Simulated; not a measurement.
# Geometry relaxation of GePH3Cl3F

The run: geometry relaxation of GePH3Cl3F. Method and program: RKS PBE0-D4/def2-SVP.

It belongs to a series of runs on one base structure; here: end point B relaxed. Figures and captions count atoms from 1; the log counts them from 0 in places.

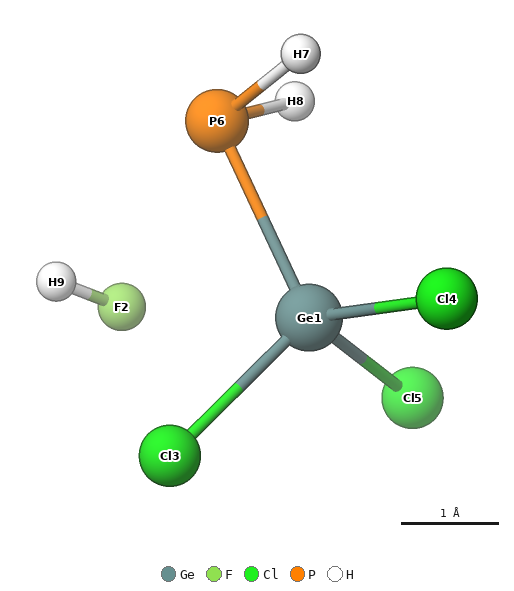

Fig. 1: The input geometry (ball-and-stick view, seen at a tilt; atoms are numbered from 1 in the order of the input). Sticks mark near contacts. Bond lengths as drawn: Cl–Ge 2.14 to 2.16 Å, F–H 0.92 Å, Ge–P 2.28 Å and H–P 1.42 Å.

### Input
```yaml
crystal:
  periodic: [false, false, false]
  atoms:
    - { symbol: Ge, position_ang: [-0.630664, 0.001199, -0.312182] }
    - { symbol: F, position_ang: [-0.102297, -1.027495, 2.330972] }
    - { symbol: Cl, position_ang: [1.147647, 1.097637, 0.1836] }
    - { symbol: Cl, position_ang: [-1.285182, 0.824244, -2.19679] }
    - { symbol: Cl, position_ang: [-0.121244, -2.042009, -0.689401] }
    - { symbol: P, position_ang: [-2.274631, 0.300256, 1.243173] }
    - { symbol: H, position_ang: [-3.216655, 0.783921, 0.301429] }
    - { symbol: H, position_ang: [-2.681102, -1.058925, 1.148717] }
    - { symbol: H, position_ang: [-0.162073, -0.190927, 2.717081] }
basis:
  gaussian: { orbitals: def2-SVP }
hamiltonian:
  xc: pbe0
  dispersion: d4
relax:
  f_tol: 0.03
  max_steps: 50
```

Launched with:
```bash
dft run input.yaml --threads 4 --pin off --max-ram 5120MiB --backend cpu --events-out ev --progress --plain --runs-dir out
```

### Log
```
The last accepted step is kept in [file] (removed where the run ends without a failure and the disk answers)
Engine: dft, aarch64-unknown-linux-gnu
Functional definition: PBE0
  parameter a = 0.25
  parameter kappa = 0.804
  parameter beta = 0.06672455060314922
  exchange = (1 - a)*pbe_x(kappa = kappa, mu = beta*pi^2/3) + a*exact_x
  correlation = pbe_c(beta = beta)
1328 factors; integrals over basis functions are off by at most 3.0e-4 eV
mean field evaluation 1: about -106092.9548 eV, gradient 3.5e1 eV
mean field evaluation 2: about -106091.4360 eV, gradient 4.7e1 eV
mean field evaluation 4: about -106095.0354 eV, gradient 8.6e-1 eV
mean field evaluation 8: about -106095.0571 eV, gradient 2.2e-2 eV
mean field -106095.05712086 eV, -3898.9214353790 hartree, gradient 3.3e-5 eV, S^2 0.000000; 0 other end points of the search recorded, 0 dependent functions left out
the calculation of the forces begins
reference -106095.05714498 eV, -3898.9214362655 hartree; 55, 55 occupied and 78, 78 virtual orbitals, 1328 factors
relax step   1: F+E_penalty+E_count = -106095.37832196 eV  Δ(F+E_penalty+E_count) = +0.000e0 eV  max|allowed force component| = 4.437e-1 eV/Å  Δτ_max = 0.0000 Å  (25 SCF iters, accepted)
these checks for a lower state are left out or cut short: starts, cluster_reference, orbital_swaps, neighbouring_geometries, increment
1328 factors; integrals over basis functions are off by at most 3.2e-4 eV
mean field evaluation 16: about -106095.0194 eV, gradient 5.4e0 eV
mean field -106095.09999833 eV, -3898.9230110969 hartree, gradient 8.2e-6 eV, S^2 0.000000; 0 other end points of the search recorded, 0 dependent functions left out
[... from here on the field's lines of each further geometry are left out, up to the last ...]
relax step   2: F+E_penalty+E_count = -106095.41668439 eV  Δ(F+E_penalty+E_count) = -3.836e-2 eV  max|allowed force component| = 2.498e-1 eV/Å  Δτ_max = 0.1955 Å  (28 SCF iters, accepted)
relax step   3: F+E_penalty+E_count = -106095.33497560 eV  Δ(F+E_penalty+E_count) = +8.171e-2 eV  max|allowed force component| = 2.729e0 eV/Å  Δτ_max = 0.1944 Å  (33 SCF iters, rejected (line search))
relax step   4: F+E_penalty+E_count = -106095.41855762 eV  Δ(F+E_penalty+E_count) = -1.873e-3 eV  max|allowed force component| = 8.728e-1 eV/Å  Δτ_max = 0.0949 Å  (29 SCF iters, accepted)
relax step   5: F+E_penalty+E_count = -106095.43235861 eV  Δ(F+E_penalty+E_count) = -1.380e-2 eV  max|allowed force component| = 6.443e-1 eV/Å  Δτ_max = 0.0982 Å  (29 SCF iters, accepted)
relax step   6: F+E_penalty+E_count = -106095.45015745 eV  Δ(F+E_penalty+E_count) = -1.780e-2 eV  max|allowed force component| = 1.403e-1 eV/Å  Δτ_max = 0.1500 Å  (28 SCF iters, accepted)
relax step   7: F+E_penalty+E_count = -106095.45617402 eV  Δ(F+E_penalty+E_count) = -6.017e-3 eV  max|allowed force component| = 1.255e0 eV/Å  Δτ_max = 0.1980 Å  (29 SCF iters, accepted)
relax step   8: F+E_penalty+E_count = -106095.46341217 eV  Δ(F+E_penalty+E_count) = -7.238e-3 eV  max|allowed force component| = 1.530e0 eV/Å  Δτ_max = 0.1946 Å  (29 SCF iters, accepted)
relax step   9: F+E_penalty+E_count = -106095.51697912 eV  Δ(F+E_penalty+E_count) = -5.357e-2 eV  max|allowed force component| = 6.852e-1 eV/Å  Δτ_max = 0.0652 Å  (29 SCF iters, accepted)
relax step  10: F+E_penalty+E_count = -106095.53375044 eV  Δ(F+E_penalty+E_count) = -1.677e-2 eV  max|allowed force component| = 2.620e-1 eV/Å  Δτ_max = 0.1436 Å  (28 SCF iters, accepted)
relax step  11: F+E_penalty+E_count = -106095.51792456 eV  Δ(F+E_penalty+E_count) = +1.583e-2 eV  max|allowed force component| = 2.897e-1 eV/Å  Δτ_max = 0.1369 Å  (29 SCF iters, rejected (line search))
relax step  12: F+E_penalty+E_count = -106095.54090200 eV  Δ(F+E_penalty+E_count) = -7.152e-3 eV  max|allowed force component| = 9.769e-2 eV/Å  Δτ_max = 0.0666 Å  (29 SCF iters, accepted)
relax step  13: F+E_penalty+E_count = -106095.54176060 eV  Δ(F+E_penalty+E_count) = -8.586e-4 eV  max|allowed force component| = 6.015e-2 eV/Å  Δτ_max = 0.0151 Å  (29 SCF iters, accepted)
relax step  14: F+E_penalty+E_count = -106095.54263512 eV  Δ(F+E_penalty+E_count) = -8.745e-4 eV  max|allowed force component| = 5.843e-2 eV/Å  Δτ_max = 0.0287 Å  (29 SCF iters, accepted)
relax step  15: F+E_penalty+E_count = -106095.54315201 eV  Δ(F+E_penalty+E_count) = -5.169e-4 eV  max|allowed force component| = 4.184e-2 eV/Å  Δτ_max = 0.0408 Å  (28 SCF iters, accepted)
the calculation of the forces begins
reference -106095.22643892 eV, -3898.9276577031 hartree; 55, 55 occupied and 78, 78 virtual orbitals, 1328 factors
relax step  16: F+E_penalty+E_count = -106095.54342445 eV  Δ(F+E_penalty+E_count) = -2.724e-4 eV  max|allowed force component| = 1.324e-2 eV/Å  Δτ_max = 0.0130 Å  (29 SCF iters, accepted)
1328 factors; integrals over basis functions are off by at most 5.4e-4 eV
mean field evaluation 128: about -106095.2068 eV, gradient 4.2e-1 eV
```

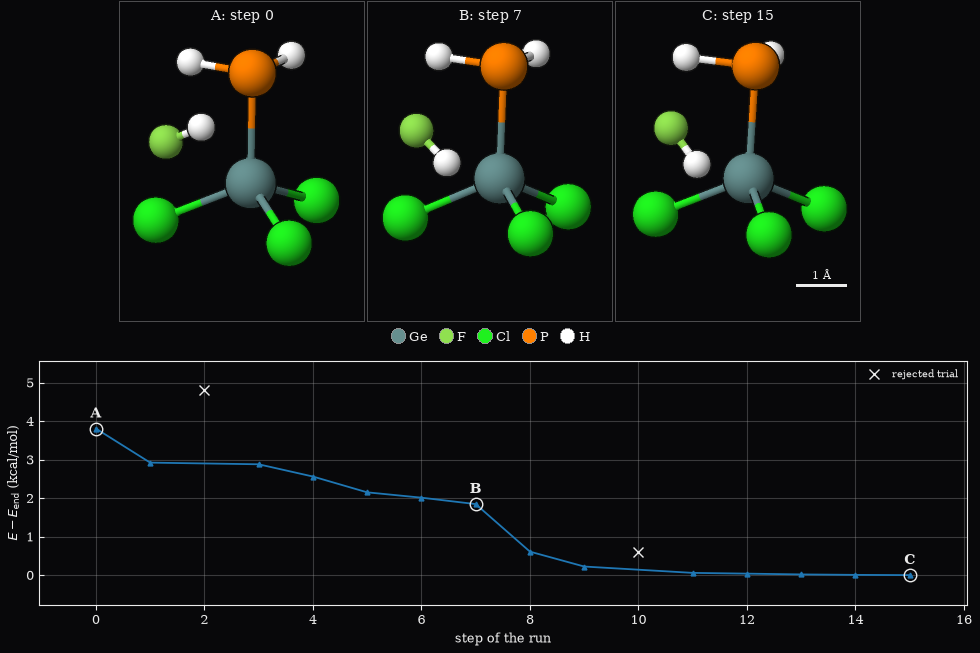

Fig. 2: Frames of the relaxation (ball-and-stick view, seen at a tilt) above the curves, on which the letters mark them (the first geometry is step 0 here and step 1 in the log).

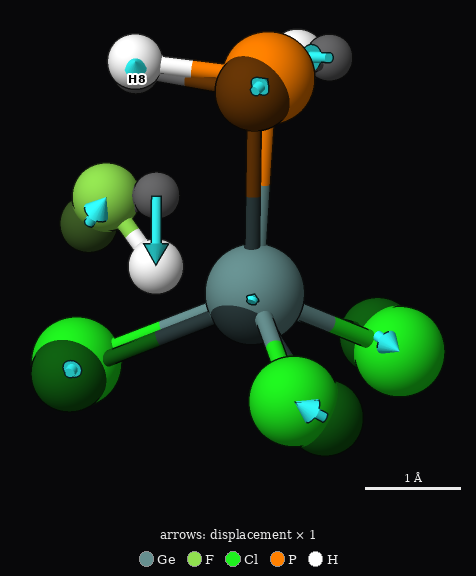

Fig. 3: Start (faint) and end (solid) with the displacements as teal arrows, at true length (ball-and-stick view, seen at a tilt). The two geometries are laid on each other by the best rigid fit. H9 moves most after the best rigid fit: 0.75 Å. Largest moves by element: H 0.75 Å, F 0.41 Å, Cl 0.40 Å, P 0.28 Å, Ge 0.12 Å. Among the contacts that change: Ge1–Cl3 2.147 → 2.182 Å, Ge1–P6 2.283 → 2.301 Å, P6–H7 1.417 → 1.431 Å, Ge1–Cl4 2.158 → 2.146 Å. Among the angles that change: Ge1–P6–H7 94.1° → 90.3°, Cl3–Ge1–Cl5 109.3° → 106.0°. After 15 geometry steps the energy has fallen by 3.81 kcal/mol. Largest force component: 0.44 eV/Å at the start, 0.013 eV/Å at the end. The line search rejected the trial steps at points 2, 10 (counted from 0) and went back. (Atoms are counted from 1 in the order of the input.)

```
mean field -106095.22641526 eV, -3898.9276568333 hartree, gradient 7.0e-6 eV, S^2 0.000000; 1 other end points of the search recorded, 0 dependent functions left out
the calculation of the forces begins
reference -106095.22643892 eV, -3898.9276577031 hartree; 55, 55 occupied and 78, 78 virtual orbitals, 1328 factors
Total energy: -106095.54344812 eV, -3898.9393075760 hartree
Atom 0 at    -0.740417     0.027616    -0.313225 Å, force     0.003164    -0.006866     0.012152 eV/Å
Atom 1 at    -0.251348    -0.772434     2.630864 Å, force    -0.000231     0.002769    -0.000293 eV/Å
Atom 2 at     1.115166     0.832504     0.504900 Å, force    -0.001503    -0.000912    -0.002686 eV/Å
Atom 3 at    -1.025609     1.098381    -2.151552 Å, force    -0.001146     0.009047    -0.013236 eV/Å
Atom 4 at    -0.328676    -2.015368    -0.808519 Å, force     0.001395    -0.000444     0.000956 eV/Å
Atom 5 at    -2.508241     0.401506     1.110630 Å, force     0.000675     0.000183     0.002164 eV/Å
Atom 6 at    -3.416829     0.348634     0.006735 Å, force    -0.000775    -0.001873     0.001326 eV/Å
Atom 7 at    -2.629232    -0.983973     1.414782 Å, force     0.001013     0.001525    -0.001266 eV/Å
Atom 8 at     0.458985    -0.248964     2.331982 Å, force    -0.002592    -0.003430     0.000883 eV/Å
Dipole moment:    -0.250003     0.060284     0.093508 e Å
```

### Trajectory as extended XYZ (Å, eV, eV/Å), 16 frames, from step=1 to step=16
```
9
Properties=species:S:1:pos:R:3:forces:R:3 step=1 energy=-106095.37832
Ge   -0.6307    0.0012   -0.3122    0.0549   0.0122  -0.4437
F    -0.1023   -1.0275    2.3310    0.0999  -0.1831   0.0543
Cl    1.1476    1.0976    0.1836    0.0297  -0.0217   0.0782
Cl   -1.2852    0.8242   -2.1968    0.0279  -0.0032  -0.0206
Cl   -0.1212   -2.0420   -0.6894    0.0307  -0.0122  -0.0157
P    -2.2746    0.3003    1.2432   -0.1824   0.0353   0.3753
H    -3.2167    0.7839    0.3014   -0.0993   0.0562  -0.1644
H    -2.6811   -1.0589    1.1487   -0.0361  -0.0278   0.0009
H    -0.1621   -0.1909    2.7171    0.0746   0.1442   0.1357
9
Properties=species:S:1:pos:R:3:forces:R:3 step=2 energy=-106095.41668
Ge   -0.6650    0.0106   -0.3673    0.0048   0.0069  -0.0676
F    -0.0520   -1.0407    2.4481   -0.0339   0.2498   0.1442
Cl    1.1163    1.0811    0.1868   -0.0053  -0.0018   0.0180
Cl   -1.2892    0.8402   -2.2583    0.0260  -0.0043   0.0339
Cl   -0.1307   -2.0289   -0.7369   -0.0051  -0.0069  -0.0014
P    -2.3134    0.3029    1.2205    0.0689   0.0263   0.0974
H    -3.2318    0.7867    0.2467   -0.0817  -0.0084  -0.0512
H    -2.7280   -1.0550    1.1248   -0.0246  -0.0268  -0.0301
H    -0.0324   -0.2090    2.8622    0.0509  -0.2349  -0.1432
9
Properties=species:S:1:pos:R:3:forces:R:3 step=3 energy=-106095.33498 accepted=F
Ge   -0.6773    0.0142   -0.3762   -0.1568  -0.0284  -0.0051
F    -0.1466   -1.0794    2.5532    0.8657   2.7286   0.7245
Cl    1.0966    1.0810    0.2144    0.0373  -0.0061   0.0747
Cl   -1.2748    0.8574   -2.2685    0.0396  -0.0060   0.0335
Cl   -0.1296   -2.0224   -0.7447    0.0042   0.0087  -0.0033
P    -2.3386    0.2987    1.2098    0.0742   0.0122   0.0294
H    -3.2570    0.7733    0.2269   -0.0276  -0.0156  -0.0464
H    -2.7500   -1.0604    1.1032    0.0015  -0.0140  -0.0063
H     0.1512   -0.1744    2.8086   -0.8381  -2.6795  -0.8009
9
Properties=species:S:1:pos:R:3:forces:R:3 step=4 energy=-106095.41856
Ge   -0.6704    0.0111   -0.3713   -0.0786  -0.0030  -0.0326
F    -0.0987   -1.0543    2.4936    0.1306   0.8728   0.3388
Cl    1.1068    1.0795    0.2026    0.0203  -0.0051   0.0442
Cl   -1.2786    0.8499   -2.2621    0.0289  -0.0044   0.0245
Cl   -0.1326   -2.0278   -0.7407    0.0012   0.0016  -0.0023
P    -2.3247    0.3007    1.2158    0.0508   0.0134   0.0544
H    -3.2473    0.7779    0.2399   -0.0421  -0.0084  -0.0490
H    -2.7376   -1.0579    1.1132   -0.0078  -0.0192  -0.0093
H     0.0570   -0.1913    2.8356   -0.1032  -0.8477  -0.3687
9
Properties=species:S:1:pos:R:3:forces:R:3 step=5 energy=-106095.43236
Ge   -0.6821    0.0095   -0.3692   -0.0916  -0.0165  -0.0224
F    -0.1378   -1.0410    2.5228    0.1988   0.6443   0.1949
Cl    1.0924    1.0665    0.2378    0.0488   0.0124   0.0576
Cl   -1.2617    0.8591   -2.2635    0.0289  -0.0027   0.0338
Cl   -0.1328   -2.0257   -0.7417   -0.0061  -0.0043  -0.0048
P    -2.3387    0.2981    1.2144    0.0239   0.0232   0.0313
H    -3.2589    0.7688    0.2321   -0.0423  -0.0145  -0.0520
H    -2.7470   -1.0620    1.1097   -0.0075  -0.0172   0.0001
H     0.1405   -0.1854    2.7843   -0.1528  -0.6247  -0.2385
9
Properties=species:S:1:pos:R:3:forces:R:3 step=6 energy=-106095.45016
Ge   -0.7013    0.0259   -0.3505    0.0358  -0.0099  -0.0323
F    -0.1517   -1.0452    2.5130    0.0150   0.1403   0.0290
Cl    1.0756    1.0853    0.2731   -0.0228  -0.0395   0.0769
Cl   -1.2187    0.8604   -2.2666   -0.0059   0.0090   0.0119
Cl   -0.1438   -2.0124   -0.6908   -0.0075  -0.0185  -0.0217
P    -2.3832    0.3365    1.1954   -0.1349  -0.0171  -0.0371
H    -3.3114    0.7248    0.1745    0.0713  -0.0213   0.0511
H    -2.7583   -1.0395    1.1466    0.0422   0.0342   0.0106
H     0.2664   -0.2478    2.7319    0.0069  -0.0772  -0.0884
9
Properties=species:S:1:pos:R:3:forces:R:3 step=7 energy=-106095.45617
Ge   -0.7191    0.0198   -0.3347   -0.0405  -0.0095   0.0828
F    -0.1878   -0.9914    2.5321    0.9760   1.2549   0.1473
Cl    1.0454    1.0440    0.4004    0.0233  -0.0263  -0.0101
Cl   -1.1969    0.8771   -2.2505    0.0738   0.0288   0.0349
Cl   -0.1662   -2.0181   -0.6902   -0.0010   0.0069  -0.0202
P    -2.4233    0.3569    1.1806   -0.1808  -0.0892  -0.1641
H    -3.3400    0.6870    0.1214    0.1113  -0.0648   0.1385
H    -2.7546   -1.0342    1.1649    0.0083   0.0979   0.0312
H     0.4164   -0.2531    2.6026   -0.9705  -1.1988  -0.2403
9
Properties=species:S:1:pos:R:3:forces:R:3 step=8 energy=-106095.46341
Ge   -0.7258    0.0123   -0.2907   -0.1277  -0.0342  -0.1733
F    -0.2229   -0.9164    2.5876    1.5296   1.4510  -0.4038
Cl    1.0569    1.0123    0.4310    0.0721  -0.0339   0.1677
Cl   -1.1243    0.9091   -2.2084    0.0015   0.0244   0.0609
Cl   -0.1705   -2.0163   -0.6944   -0.0127  -0.0111   0.0432
P    -2.4648    0.3425    1.1865   -0.0740  -0.0060  -0.0470
H    -3.3644    0.6539    0.1137    0.0691  -0.0563   0.0362
H    -2.7845   -1.0486    1.1844    0.0205   0.0402   0.0178
H     0.4740   -0.2609    2.4169   -1.4784  -1.3740   0.2982
9
Properties=species:S:1:pos:R:3:forces:R:3 step=9 energy=-106095.51698
Ge   -0.7349    0.0175   -0.2970   -0.0816  -0.0281  -0.0586
F    -0.1918   -0.8827    2.6109    0.6721   0.6852  -0.2844
Cl    1.0648    0.9624    0.4721    0.0391  -0.0046   0.0796
Cl   -1.1036    0.9528   -2.1985    0.0207   0.0238   0.0407
Cl   -0.2106   -2.0176   -0.7010   -0.0086  -0.0293   0.0023
P    -2.4820    0.3521    1.1683    0.0001   0.0168   0.0140
H    -3.3816    0.6004    0.0844    0.0112  -0.0333  -0.0145
H    -2.7621   -1.0444    1.2145    0.0079  -0.0031   0.0173
H     0.4755   -0.2525    2.3730   -0.6609  -0.6274   0.2036
9
Properties=species:S:1:pos:R:3:forces:R:3 step=10 energy=-106095.53375
Ge   -0.7278    0.0199   -0.3041   -0.1017   0.0636  -0.0415
F    -0.2462   -0.8503    2.5885    0.2620   0.2476  -0.1036
Cl    1.0886    0.9226    0.4875    0.0220  -0.0396   0.0531
Cl   -1.0664    1.0072   -2.1835    0.0173   0.0092   0.0198
Cl   -0.2559   -2.0205   -0.7413    0.0119  -0.0289   0.0022
P    -2.4771    0.3873    1.1509   -0.0440  -0.1362  -0.0410
H    -3.4052    0.4935    0.0633    0.0639  -0.0340   0.0302
H    -2.6686   -1.0194    1.3207   -0.0220   0.1246   0.0062
H     0.4325   -0.2523    2.3447   -0.2095  -0.2062   0.0746
9
Properties=species:S:1:pos:R:3:forces:R:3 step=11 energy=-106095.51792 accepted=F
Ge   -0.7586    0.0293   -0.3155    0.1883  -0.0467   0.1601
F    -0.2154   -0.7861    2.5514   -0.1236  -0.1078   0.1877
Cl    1.0956    0.8247    0.5345    0.0088   0.1415  -0.1735
Cl   -1.0115    1.0913   -2.1697   -0.0144  -0.0433   0.1082
Cl   -0.3095   -2.0124   -0.7775   -0.0438  -0.0254  -0.0611
P    -2.5197    0.3950    1.1234   -0.1963  -0.2165  -0.2159
H    -3.4177    0.3758   -0.0055    0.0767   0.0022   0.2310
H    -2.6940   -1.0013    1.4250    0.1084   0.2897  -0.1335
H     0.5045   -0.2283    2.3605   -0.0040   0.0063  -0.1031
9
Properties=species:S:1:pos:R:3:forces:R:3 step=12 energy=-106095.54090
Ge   -0.7380    0.0220   -0.3039   -0.0080   0.0266   0.0022
F    -0.2428   -0.7991    2.5989    0.0683   0.0359  -0.0109
Cl    1.0978    0.8841    0.4999   -0.0009  -0.0187   0.0108
Cl   -1.0417    1.0490   -2.1667   -0.0039   0.0007   0.0140
Cl   -0.2829   -2.0191   -0.7638   -0.0024  -0.0129  -0.0015
P    -2.4983    0.3886    1.1354   -0.0642  -0.0870  -0.0550
H    -3.4143    0.4349    0.0330    0.0504  -0.0115   0.0482
H    -2.6778   -1.0112    1.3587    0.0239   0.0977  -0.0113
H     0.4720   -0.2613    2.3351   -0.0633  -0.0307   0.0034
9
Properties=species:S:1:pos:R:3:forces:R:3 step=13 energy=-106095.54176
Ge   -0.7393    0.0227   -0.2991    0.0019   0.0084  -0.0161
F    -0.2417   -0.7962    2.5993    0.0454   0.0250  -0.0072
Cl    1.1006    0.8768    0.5039    0.0052  -0.0099   0.0077
Cl   -1.0419    1.0549   -2.1593   -0.0010  -0.0005   0.0141
Cl   -0.2896   -2.0194   -0.7640   -0.0065   0.0041   0.0016
P    -2.5018    0.3901    1.1353   -0.0352  -0.0566  -0.0487
H    -3.4071    0.4242    0.0253    0.0174  -0.0076   0.0378
H    -2.6721   -1.0081    1.3637    0.0116   0.0602  -0.0026
H     0.4668   -0.2572    2.3216   -0.0389  -0.0229   0.0134
9
Properties=species:S:1:pos:R:3:forces:R:3 step=14 energy=-106095.54264
Ge   -0.7366    0.0232   -0.3049   -0.0584   0.0116  -0.0288
F    -0.2425   -0.7815    2.6216    0.0148   0.0082  -0.0131
Cl    1.1075    0.8555    0.5049    0.0301   0.0048   0.0119
Cl   -1.0356    1.0725   -2.1555    0.0051   0.0050   0.0086
Cl   -0.3070   -2.0178   -0.7868    0.0090  -0.0224   0.0015
P    -2.5026    0.3910    1.1248   -0.0115  -0.0210   0.0038
H    -3.4131    0.3976    0.0209    0.0109  -0.0055  -0.0012
H    -2.6586   -1.0026    1.3790    0.0129   0.0276   0.0006
H     0.4623   -0.2500    2.3226   -0.0128  -0.0084   0.0167
9
Properties=species:S:1:pos:R:3:forces:R:3 step=15 energy=-106095.54315
Ge   -0.7405    0.0247   -0.3121   -0.0185   0.0133  -0.0056
F    -0.2446   -0.7752    2.6272   -0.0185  -0.0019   0.0091
Cl    1.1142    0.8293    0.5049    0.0204   0.0183   0.0010
Cl   -1.0246    1.0990   -2.1504    0.0006  -0.0103   0.0062
Cl   -0.3267   -2.0179   -0.8032   -0.0011  -0.0101  -0.0098
P    -2.5073    0.3984    1.1142   -0.0135  -0.0418  -0.0131
H    -3.4182    0.3586    0.0100    0.0178  -0.0006   0.0181
H    -2.6345   -0.9912    1.4054    0.0030   0.0380  -0.0038
H     0.4561   -0.2378    2.3307    0.0098  -0.0049  -0.0023
9
Properties=species:S:1:pos:R:3:forces:R:3 step=16 energy=-106095.54342
Ge   -0.7404    0.0276   -0.3132    0.0032  -0.0069   0.0122
F    -0.2513   -0.7724    2.6309   -0.0002   0.0028  -0.0003
Cl    1.1152    0.8325    0.5049   -0.0015  -0.0009  -0.0027
Cl   -1.0256    1.0984   -2.1516   -0.0011   0.0090  -0.0132
Cl   -0.3287   -2.0154   -0.8085    0.0014  -0.0004   0.0010
P    -2.5082    0.4015    1.1106    0.0007   0.0002   0.0022
H    -3.4168    0.3486    0.0067   -0.0008  -0.0019   0.0013
H    -2.6292   -0.9840    1.4148    0.0010   0.0015  -0.0013
H     0.4590   -0.2490    2.3320   -0.0026  -0.0034   0.0009
```

### Key numbers

- outcome: converged
- total energy: −106095.5434 eV
- mean-field energy: −106095.2264 eV
- largest force (length of the vector) at the end: 0.016 eV/Å
- hardware: 4 threads of Arm Neoverse V1, 24 GiB of memory available, shared host
- wall time: 55 s (CPU time 3.4 min)
- peak memory: 0.41 GiB
